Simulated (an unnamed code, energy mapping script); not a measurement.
**CrTe in the NiAs structure: energy mapping under PBE+U (3.5 eV)**

Wanted: the magnetic order of CrTe in the NiAs structure, its couplings and an estimate of its ordering temperature, by PBE+U (3.5 eV).

Main program and level: unnamed code; PBE with U = 3.5 eV on Cr d, ortho-atomic projectors; plane waves, U on orthogonalised atomic orbitals unless named otherwise, collinear spin, no spin–orbit coupling.

## Step 1: Set-up

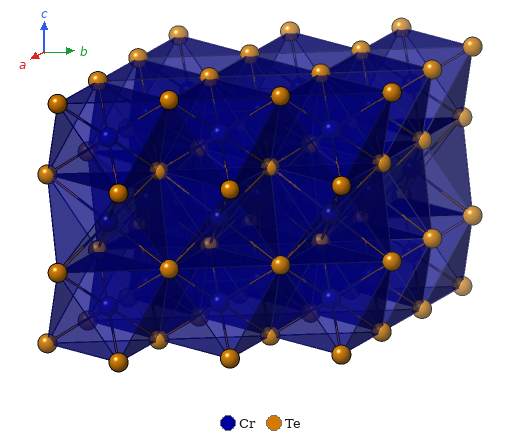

The starting structure, seen slightly off an axis (chromium blue, tellurium orange). 2×2×1 cells are drawn. Some periodic images of atoms are drawn too.

Coordinates:

```cif
data_structure
_symmetry_space_group_name_H-M 'P6_3/mmc'
_symmetry_Int_Tables_number 194
_cell_length_a 4.2106
_cell_length_b 4.2106
_cell_length_c 6.4576
_cell_angle_alpha 90.000
_cell_angle_beta 90.000
_cell_angle_gamma 120.000
_cell_volume 99.15
loop_
_atom_site_label
_atom_site_type_symbol
_atom_site_symmetry_multiplicity
_atom_site_Wyckoff_symbol
_atom_site_fract_x
_atom_site_fract_y
_atom_site_fract_z
_atom_site_occupancy
Cr1 Cr 2 a 0.00000 0.00000 0.00000 1
Te1 Te 2 c 0.33333 0.66667 0.25000 1
```

This cell was built for the study (NiAs prototype, lattice guessed from radii), not taken from an experiment; the compound need not form in this structure.

The cell was relaxed beforehand in the unnamed code under PBE with U = 2.8 eV on Cr d, ortho-atomic projectors, from parallel moments.

The U corrects the self-interaction that lets semilocal functionals spread d and f electrons too far. Its value here is typed, not computed.

## Step 2: Which atoms carry moments

One run in the crystal's own cell, under PBE with U = 3.32 eV on Cr d, ortho-atomic projectors, shows which elements keep a moment. Transition or f elements with 0.3 μB or more enter the spin model; moments induced on other atoms do not.

input.yaml reads:

```yaml
crystal:
  lattice:
    - [4.210589766, 2.9552e-05, 0.0]
    - [-2.105320476, 3.646462927, 0.0]
    - [0.0, 0.0, 6.457606841]
  atoms:
    - { symbol: Cr, position: [0.0, 0.0, 0.0], spin: 3.0 }
    - { symbol: Cr, position: [0.0, 0.0, 0.5], spin: 3.0 }
    - { symbol: Te, position: [0.333333333, 0.666666667, 0.25] }
    - { symbol: Te, position: [0.666666667, 0.333333333, 0.75] }
magnetization:
  spin_polarized: true
kpoints:
  mp_grid: { grid: [7, 7, 4] }
hamiltonian:
  xc: pbe
  hubbard:
    sites: [{ species: Cr, l: d, u_eff: 3.32 }]
    projectors: ortho-atomic
scf:
  occupations: { method: fermi_dirac, width: 0.05 }
output:
  eigenvalues: true
```

Launch:

```bash
$ dft run input.yaml --threads 4 --pin off --max-ram 8192MiB --backend cpu --events-out ev --progress --plain --runs-dir out
```

Numbers of over 12 decimals in the logs are rounded to 6 here.

The program printed:

```text
Engine: dft, aarch64-unknown-linux-gnu
Pseudopotentials: kind: paw
Pseudopotential: Cr, paw, valence charge 14, recommended cutoff 420 eV (normal), Cr.paw
Pseudopotential: Te, paw, valence charge 16, recommended cutoff 420 eV (normal), Te.paw
Functional definition: PBE
  parameter kappa = 0.804
  parameter beta = 0.066725
  exchange = pbe_x(kappa = kappa, mu = beta*pi^2/3)
  correlation = pbe_c(beta = beta)
Crystal: 4 atoms, lattice volume = 99.149 Å³
Basis set: ecut = 420 eV, 1923 PW (Γ)
Bands: 40, of which v1, the nominal top of the filled ones, is band 30 counted from 1 (29 counted from 0)
Symmetry: 24 space group operations
Space group: P63/mmc (ITA 194), of the structure as read, at distance tolerance 4.6e-5 Å
Magnetic group: BNS 194.263 (UNI 1493), of the structure as read, at distance tolerance 4.6e-5 Å
k-points: 24 of 196
Non-local potential: Cr, projectors of the file, l = 0: 3, l = 1: 2, l = 2: 3, l = 3: 1
Non-local potential: Te, projectors of the file, l = 0: 2, l = 1: 2, l = 2: 2, l = 3: 2
PAW form: soft (Blöchl's): semilocal exchange-correlation on the pseudo side does not see the compensation charge
PAW one-centre angular grid: Cr, 590 points (default); XC on 64 Gauss nodes
PAW one-centre angular grid: Te, 590 points (default); XC on 64 Gauss nodes
Initial density: superposition of atomic densities (chi_scale 0.1, normalization cell)
Starting moments: Σ|m| = 6 μB on 2 of 4 sites
Initial wavefunctions: pseudopotential atomic-orbital guess
Functional: x = pbe(κ = 0.804, μ = 0.219515), c = pbe(β = 0.066725)
SCF iter   1: F=—  HF=-20712.038449 eV  |F-HF|=—  |Δ(HF+E_count)|=         —  Δρ=4.88e-2 (↑2.41e-2 ↓4.88e-2)  dr2=4.65e0  dr2_m=5.60e-1  M=8.000 μB ∫|m|=8.315 μB  β_m=1.00  ethr=3.10e-3  ⟨swp⟩=6.5  Hψ=7397  notcnv=0  defer=2
preconditioner: auto → Kerker (q_TF=auto, 2.509 Å⁻¹)  [metal: Δε(μ)=0.019 eV  Ē_g=7.697 eV  σ=0.050 eV  W_gap=0.09  n_scr=22 (ndim 8)  ℏωp=18.3 eV  f_vac=0.000  D(μ)=2.38/eV (n_scr^D=22)]
spin=Collinear: Kerker preconditioning applied to the charge; magnetization (m = ρ↑ − ρ↓) channel mixes plain (no charge-response kernel on spin).
SCF iter   2: F=—  HF=-20712.468496 eV  |F-HF|=—  |Δ(HF+E_count)|=   4.30e-1  Δρ=2.16e-2 (↑8.28e-3 ↓2.16e-2)  dr2=7.87e-1  dr2_m=1.26e-1  M=8.000 μB ∫|m|=8.954 μB  β_m=1.00  ethr=3.10e-3  ⟨swp⟩=2.8  Hψ=3572  notcnv=0  defer=82
SCF iter   3: F=—  HF=-20712.615626 eV  |F-HF|=—  |Δ(HF+E_count)|=   1.47e-1  Δρ=1.03e-2 (↑1.03e-2 ↓8.00e-3)  dr2=1.02e-1  dr2_m=4.20e-2  M=8.000 μB ∫|m|=9.256 μB  β_m=1.00  ethr=1.31e-3  ⟨swp⟩=2.0  Hψ=2557  notcnv=0  defer=84
[...]
SCF iter  12: F=—  HF=-20713.131584 eV  |F-HF|=—  |Δ(HF+E_count)|=   1.81e-3  Δρ=2.42e-4 (↑2.42e-4 ↓5.81e-5)  dr2=4.37e-5  dr2_m=1.98e-5  M=8.000 μB ∫|m|=9.490 μB  β_m=0.65  ethr=3.07e-8  ⟨swp⟩=2.0  Hψ=3260  notcnv=0  defer=86
SCF iter  13: F=—  HF=-20713.133425 eV  |F-HF|=—  |Δ(HF+E_count)|=   1.84e-3  Δρ=1.16e-4 (↑1.16e-4 ↓7.67e-5)  dr2=1.61e-5  dr2_m=1.09e-6  M=8.000 μB ∫|m|=9.498 μB  β_m=0.59  ethr=3.07e-8  ⟨swp⟩=2.5  Hψ=3358  notcnv=0  defer=86
SCF iter  14: F=—  HF=-20713.133424 eV  |F-HF|=—  |Δ(HF+E_count)|=   1.08e-6  Δρ=5.58e-5 (↑5.58e-5 ↓3.50e-5)  dr2=3.05e-6  dr2_m=1.51e-6  M=8.000 μB ∫|m|=9.499 μB  β_m=0.71  ethr=2.68e-8  ⟨swp⟩=2.0  Hψ=3126  notcnv=0  defer=86
SCF iter  15: F=—  HF=-20713.133425 eV  |F-HF|=—  |Δ(HF+E_count)|=   1.01e-6  Δρ=1.33e-5 (↑9.04e-6 ↓1.33e-5)  dr2=1.79e-7  dr2_m=4.66e-8  M=8.000 μB ∫|m|=9.500 μB  β_m=0.85  ethr=5.08e-9  ⟨swp⟩=2.0  Hψ=2295  notcnv=0  defer=86
SCF iter  16: F=-20713.133425 eV  HF=-20713.133425 eV  |F-HF|=9.19e-9  |Δ(HF+E_count)|=   2.18e-7  Δρ=3.99e-6 (↑3.63e-6 ↓3.99e-6)  dr2=3.33e-8  dr2_m=2.11e-9  M=8.000 μB ∫|m|=9.500 μB  ethr=1.67e-10  ⟨swp⟩=7.2  Hψ=5766  notcnv=0
SCF 1 converged in 16 iterations: F = -20713.133425 eV  dr2 = 3.33e-8
[...]
SCF converged after 16 iterations
Magnetization: 8.0004 μB (34.0002 up, 25.9998 down)
Absolute magnetization: 9.5071 μB (∫|ρ↑−ρ↓|, with the PAW one-centre terms)
Spin contamination: 0.5944 ħ² per cell (⟨S²⟩ above its minimum at these occupations)
Per-site moments (μB) at R_I (Å): [(4.026237, 1.203764), (4.026237, 1.203764), (-0.298656, 1.203764), (-0.298656, 1.203764)]
Free energy (F): -20713.133425 eV
Harris-Foulkes:  -20713.133425 eV  (|F-HF|=9.19e-9)
Internal energy: -20713.122080 eV  (E = F + TS)
E sigma→0 (E₀):  -20713.127752 eV
Entropy (-TS):   -0.011346 eV (-2.836 meV/atom)
Fermi energy:    10.422676 eV
--- Per-component energies (eV) ---
  E_band       = -989.013225
  E_kinetic    = 1046.412051
  E_local      = -5798.521642  (includes V_loc(G=0)·N_el)
  E_nonlocal   = -445.604066
  E_hartree    = 3019.824089
  E_xc         = -523.519185
  E_vxc        = -558.559779  (∫ρ·V_xc dr)
  E_hubbard    = 1.906759  (on-site DFT+U / exact-exchange correction)
  E_vhub       = -12.507822  (the Hubbard potential's part of the band-sum identity)
  E_paw        = -11729.096753  (= ΣΔE_a)
  E_vpaw       = -1259.883271  (= ΣTr[D̂ρ^β])
  E_aug_tail   = 0.000378  (compensation charges beyond the density's cutoff)
  E_ewald      = -6284.523709
  E_smearing   = -0.011346  (= −TS)
  E_closure    = 0.000000  (closes the sum)
  Σ components = -20713.133425   (vs F -20713.133425, Δ=0.00e0)
--- Band table (eV; the first three rows and the last of 48) ---
  k-point 0 ↑: bands = [... 26 lower, 7.7982, 7.7982, 8.5950, 8.5950, 9.3429, 9.8410, 9.8410, 10.5476, ... 6 higher]
  k-point 1 ↑: bands = [... 26 lower, 7.6100, 7.6100, 8.2077, 8.2077, 9.0118, 9.4312, 10.4085, 10.4085, ... 6 higher]
  k-point 2 ↑: bands = [... 26 lower, 7.8113, 7.8113, 7.8113, 7.8113, 8.6210, 8.6210, 11.2537, 11.2537, ... 6 higher]
  k-point 23 ↓: bands = [... 26 lower, 13.6515, 13.6515, 14.1730, 14.1730, 14.6452, 14.6452, 14.7881, 14.7881, ... 6 higher]
Occupation matrices written to <dir>
```

It took 5.9 s on 4 threads of Arm Neoverse V1, shared host; peak memory 0.52 GiB.

In the SCF lines HF is the Harris–Foulkes energy and dr2 the Hartree energy of the density residual, in eV; the loop may stop once dr2 is under the threshold and the program's other checks hold. Hψ counts applications of the Hamiltonian.

Spin moment in the sphere by atom:

| atom | spin moment in the sphere (μB) |
| --- | --- |
| Cr1 | 4.03 |
| Cr2 | 4.03 |
| Te3 | -0.30 |
| Te4 | -0.30 |

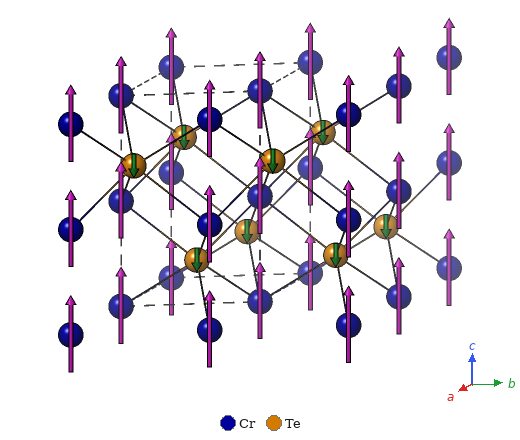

Spin moment in the sphere as arrows, the longest 4.03 μB. Up and down stand for the sign. Arrows give size and sign along the axis of quantisation, drawn up and down the page. Each arrow also spans its atom, so small moments look longer than they are. The two directions have two colours. Bonds to atoms that aren't drawn are left out. 2×2×1 cells are drawn. Some periodic images of atoms are drawn too.

The run ends ferromagnetic; Cr carries the moments.

## Step 3: Seed run in the crystal's own cell

A corrected shell can settle in several orbital fillings. One parallel run, with an occupation width a fifth wider than the orders use, therefore is to supply the occupation matrices. All orders start from them.

Edit input.yaml of step 2 so:

```diff
@@ -17,6 +17,6 @@
   hubbard:
-    sites: [{ species: Cr, l: d, u_eff: 3.32 }]
+    sites: [{ species: Cr, l: d, u_eff: 3.5 }]
     projectors: ortho-atomic
 scf:
-  occupations: { method: fermi_dirac, width: 0.05 }
+  occupations: { method: fermi_dirac, width: 0.06 }
 output:
```

The program printed:

```text
[...]
Crystal: 4 atoms, lattice volume = 99.149 Å³
Basis set: ecut = 420 eV, 1923 PW (Γ)
Bands: 40, of which v1, the nominal top of the filled ones, is band 30 counted from 1 (29 counted from 0)
Symmetry: 24 space group operations
[...]
k-points: 24 of 196
[...]
Starting moments: Σ|m| = 6 μB on 2 of 4 sites
[...]
SCF iter   1: F=—  HF=-20711.867288 eV  |F-HF|=—  |Δ(HF+E_count)|=         —  Δρ=4.89e-2 (↑2.37e-2 ↓4.89e-2)  dr2=4.57e0  dr2_m=5.74e-1  M=8.000 μB ∫|m|=8.338 μB  β_m=1.00  ethr=3.10e-3  ⟨swp⟩=6.6  Hψ=7395  notcnv=0
[...]
SCF iter  16: F=-20713.033537 eV  HF=-20713.033537 eV  |F-HF|=8.33e-9  |Δ(HF+E_count)|=   2.35e-7  Δρ=4.18e-6 (↑3.86e-6 ↓4.18e-6)  dr2=3.57e-8  dr2_m=2.36e-9  M=8.001 μB ∫|m|=9.542 μB  ethr=1.67e-10  ⟨swp⟩=6.8  Hψ=5874  notcnv=0
SCF 1 converged in 16 iterations: F = -20713.033537 eV  dr2 = 3.57e-8
[...]
SCF converged after 16 iterations
Magnetization: 8.0008 μB (34.0004 up, 25.9996 down)
Absolute magnetization: 9.5488 μB (∫|ρ↑−ρ↓|, with the PAW one-centre terms)
[...]
Per-site moments (μB) at R_I (Å): [(4.036744, 1.203764), (4.036744, 1.203764), (-0.306483, 1.203764), (-0.306483, 1.203764)]
Free energy (F): -20713.033537 eV
[...]
Internal energy: -20713.016909 eV  (E = F + TS)
E sigma→0 (E₀):  -20713.025223 eV
Entropy (-TS):   -0.016627 eV (-4.157 meV/atom)
Fermi energy:    10.403395 eV
[...]
--- Band table (eV; the first three rows and the last of 48) ---
  k-point 0 ↑: bands = [... 26 lower, 7.7261, 7.7261, 8.5323, 8.5323, 9.2888, 9.8438, 9.8438, 10.5506, ... 6 higher]
  k-point 1 ↑: bands = [... 26 lower, 7.5461, 7.5461, 8.1480, 8.1480, 8.9616, 9.4312, 10.4001, 10.4001, ... 6 higher]
  k-point 2 ↑: bands = [... 26 lower, 7.7422, 7.7422, 7.7422, 7.7422, 8.5910, 8.5910, 11.2405, 11.2405, ... 6 higher]
  k-point 23 ↓: bands = [... 26 lower, 13.7174, 13.7174, 14.2598, 14.2598, 14.7449, 14.7449, 14.8737, 14.8737, ... 6 higher]
Occupation matrices written to <dir>
```

It took 5.7 s on 4 threads; peak memory 0.52 GiB.

This step gave:

| Item | Value |
| --- | --- |
| final state | ferromagnetic |
| electrons in the corrected shells | 4.917, 4.917 e |
| largest moment | 4.037 μB |

## Step 4: Parallel start in cell A (4 atoms)

The parallel order is the zero of energy for this cell and mesh.

input.yaml, the sections that differ from step 3:

```yaml
hamiltonian:
  xc: pbe
  hubbard:
    sites:
      - { species: Cr, l: d, u_eff: 3.5 }
      - { site: 0, l: d, u_eff: 3.5, starting_ns: [{ spin: up, occupation_matrix: cr1_major }, { spin: down, occupation_matrix: cr1_minor }] }
      - { site: 1, l: d, u_eff: 3.5, starting_ns: [{ spin: up, occupation_matrix: cr2_major }, { spin: down, occupation_matrix: cr2_minor }] }
    projectors: ortho-atomic
    occupation_matrices:
      cr1_major:
        matrix:
          - [0.98, 0.0, 0.0, 0.0, 0.0]
          - [0.0, 0.894, 0.0, 0.0, -0.067]
          - [0.0, 0.0, 0.894, -0.067, 0.0]
          - [0.0, 0.0, -0.067, 0.936, 0.0]
          - [0.0, -0.067, 0.0, 0.0, 0.936]
      cr1_minor:
        matrix:
          - [0.03, 0.0, 0.0, 0.0, 0.0]
          - [0.0, 0.073, 0.0, 0.0, 0.036]
          - [0.0, 0.0, 0.073, 0.036, 0.0]
          - [0.0, 0.0, 0.036, 0.05, 0.0]
          - [0.0, 0.036, 0.0, 0.0, 0.05]
      cr2_major:
        matrix:
          - [0.98, 0.0, 0.0, 0.0, 0.0]
          - [0.0, 0.894, 0.0, 0.0, 0.067]
          - [0.0, 0.0, 0.894, 0.067, 0.0]
          - [0.0, 0.0, 0.067, 0.936, 0.0]
          - [0.0, 0.067, 0.0, 0.0, 0.936]
      cr2_minor:
        matrix:
          - [0.03, 0.0, 0.0, 0.0, 0.0]
          - [0.0, 0.073, 0.0, 0.0, -0.036]
          - [0.0, 0.0, 0.073, -0.036, 0.0]
          - [0.0, 0.0, -0.036, 0.05, 0.0]
          - [0.0, -0.036, 0.0, 0.0, 0.05]
scf:
  occupations: { method: fermi_dirac, width: 0.05 }
output:
  eigenvalues: true
  write_density: true
  write_potential: true
  elf: true
  volumetric_format: npy
# crystal, magnetization, kpoints: as in step 3
```

The program printed:

```text
Warning: crystal.symmetry: narrowed to the stabiliser of the occupation matrices — unitary ops 24 → 12; lowered by the specified shells (site 0, l: d), (site 1, l: d); largest admitted image defect 1.7e-15, smallest excluded 2.8e-6 — at a rounding scale rather than a splitting's, so precision (not physics) most likely lowered the group: (i) a fixed point transcribed at too few decimals — re-emit the block at full precision (to 7 decimals or more, rounded to nearest) from a symmetrised source (a converged report's `n_mat` / `n_mat_spinor`) (of a frozen-density pass: in the run whose state it reads); [rest of the remark cut]
[...]
Crystal: 4 atoms, lattice volume = 99.149 Å³
Basis set: ecut = 420 eV, 1923 PW (Γ)
Bands: 40, of which v1, the nominal top of the filled ones, is band 30 counted from 1 (29 counted from 0)
Symmetry: 12 space group operations
k-points: 27 of 196
[...]
Starting moments: Σ|m| = 6 μB on 2 of 4 sites
[...]
SCF iter   1: F=—  HF=-20712.459517 eV  |F-HF|=—  |Δ(HF+E_count)|=         —  Δρ=5.02e-2 (↑2.22e-2 ↓5.02e-2)  dr2=4.11e0  dr2_m=6.76e-1  M=8.000 μB ∫|m|=8.474 μB  β_m=1.00  ethr=3.10e-3  ⟨swp⟩=6.4  Hψ=8291  notcnv=0  defer=2
[...]
SCF iter  12: F=-20713.031032 eV  HF=-20713.031033 eV  |F-HF|=5.51e-8  |Δ(HF+E_count)|=   4.36e-7  Δρ=1.01e-5 (↑1.01e-5 ↓2.09e-6)  dr2=8.88e-8  dr2_m=2.35e-8  M=8.000 μB ∫|m|=9.543 μB  ethr=1.67e-10  ⟨swp⟩=6.1  Hψ=7279  notcnv=0
SCF 1 converged in 12 iterations: F = -20713.031032 eV  dr2 = 8.88e-8
[...]
SCF converged after 12 iterations
Magnetization: 8.0005 μB (34.0002 up, 25.9998 down)
Absolute magnetization: 9.5496 μB (∫|ρ↑−ρ↓|, with the PAW one-centre terms)
[...]
Per-site moments (μB) at R_I (Å): [(4.036831, 1.203764), (4.036831, 1.203764), (-0.306750, 1.203764), (-0.306750, 1.203764)]
Free energy (F): -20713.031032 eV
[...]
Internal energy: -20713.019865 eV  (E = F + TS)
E sigma→0 (E₀):  -20713.025449 eV
Entropy (-TS):   -0.011168 eV (-2.792 meV/atom)
Fermi energy:    10.402961 eV
[...]
--- Specified on-site occupations, and those of the state reported ---
  electrons in the specified blocks: 9.8320 specified, 9.8335 found
  site 0 (l=d) ↑: largest change of an orbital's occupation 0.0007; electrons 4.6400 specified, 4.6413 found; spectral distance 0.0010
[...]
site 0 (l=d) ↓: largest change of an orbital's occupation 0.0007; electrons 0.2760 specified, 0.2755 found; spectral distance 0.0011
[...]
--- Band table (eV; the first three rows and the last of 54) ---
  k-point 0 ↑: bands = [... 26 lower, 7.7265, 7.7265, 8.5321, 8.5321, 9.2895, 9.8438, 9.8438, 10.5508, ... 6 higher]
  k-point 1 ↑: bands = [... 26 lower, 7.5464, 7.5464, 8.1480, 8.1480, 8.9622, 9.4314, 10.4001, 10.4001, ... 6 higher]
  k-point 2 ↑: bands = [... 26 lower, 7.7423, 7.7423, 7.7423, 7.7423, 8.5913, 8.5913, 11.2406, 11.2406, ... 6 higher]
  k-point 26 ↓: bands = [... 26 lower, 13.7178, 13.7178, 14.2602, 14.2602, 14.7456, 14.7456, 14.8743, 14.8743, ... 6 higher]
Occupation matrices written to <dir>
```

The job ended after 5 s (4 threads; peak memory 0.53 GiB; 18 s of CPU time).

Spin moment in the sphere by atom:

| atom | spin moment in the sphere (μB) |
| --- | --- |
| Cr1 | 4.04 |
| Cr2 | 4.04 |
| Te3 | -0.31 |
| Te4 | -0.31 |

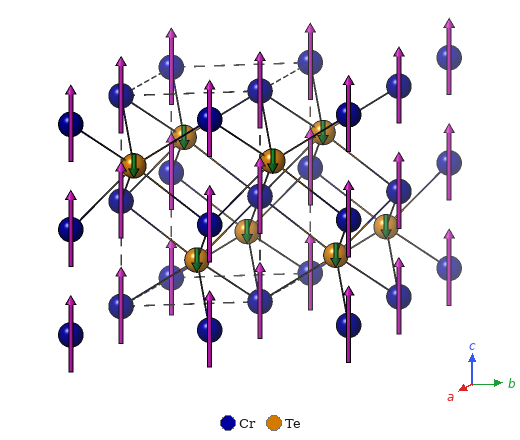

Spin moment in the sphere as arrows, the longest 4.04 μB. Up and down stand for the sign. Arrows give size and sign along the axis of quantisation, drawn up and down the page. Each arrow also spans its atom, so small moments look longer than they are. The two directions have two colours. Bonds to atoms that aren't drawn are left out. 2×2×1 cells are drawn. Some periodic images of atoms are drawn too.

The run ends ferromagnetic.

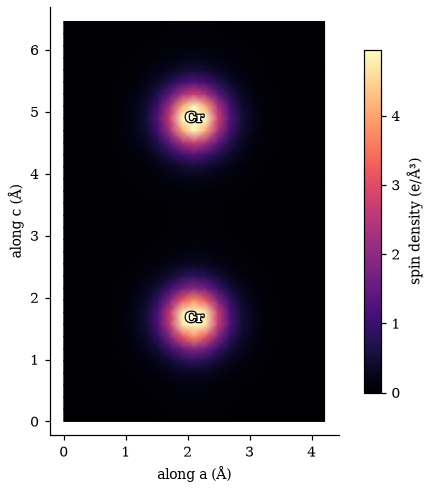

Spin density in the ac plane at fractional y = 0.000, with atoms of Cr within 0.2 Å of it. The map starts off the cell's origin, so that atoms lie inside it.

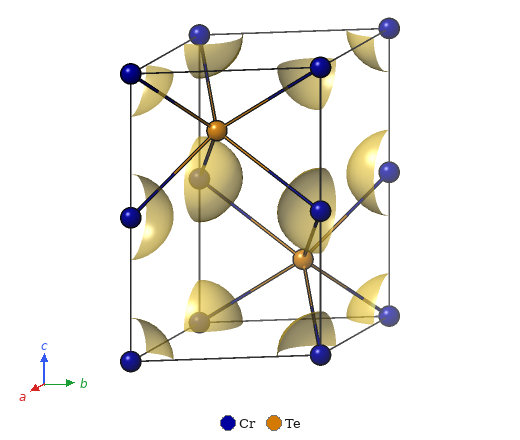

Surface of spin density = 0.23 e/Å³, which holds about 70 % of the integral of its size. Bonds to atoms that aren't drawn are left out.

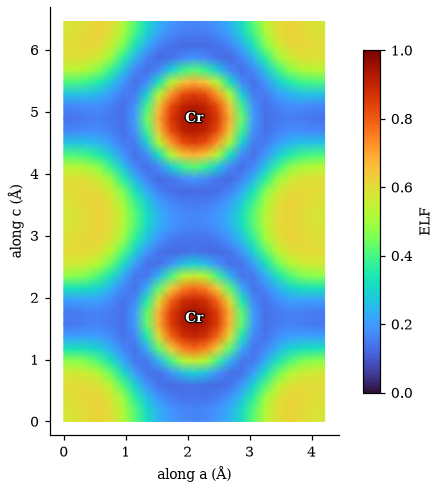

ELF in the ac plane at fractional y = 0.000, with atoms of Cr within 0.2 Å of it. It is the smooth field of the valence electrons, not physical close to the nuclei. The map starts off the cell's origin, so that atoms lie inside it.

(Continued in part 2 of 2.)

[Logs and program files are shortened in this print: banners, set-up blocks, solver, clock and traceback lines can be left out without a mark of their own.]

[Logs are printed without paths, hosts, clocks, repeated set-up lines and the standing remarks that a program may print on its own settings, such as how far it seeks lower states.]

[Hosts, paths, dates, database ids (printed as entryN), source tags and the programs' standing remarks are cut or masked in the printed files.]

[Where a cell is said to come from a database of computed structures, the database is the Materials Project.]
